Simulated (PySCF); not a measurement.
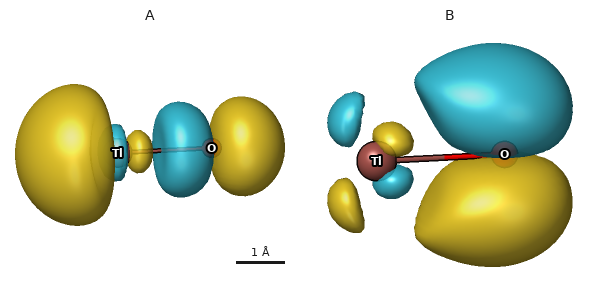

Figure. TlO (charge −1). Two frontier orbitals, each drawn at the value that holds 80 % of its norm (yellow and cyan are the two phases), in no order; of a degenerate pair one member is drawn.

Core potentials replace the inner electrons of Tl.

Level of theory: PBE0/aug-cc-pVDZ(-PP), non-relativistic Hamiltonian with scalar-relativistic core potentials where named, at a bond length of 2.021 Å (PySCF).

**Label each orbital by symmetry, say whether it is occupied, and order them by energy.**

Orbital B: π, occupied, −0.70 eV; mainly on O (90 %).
Orbital A: σ, occupied, −0.39 eV; shared between the atoms (Tl 45 %, O 55 %).
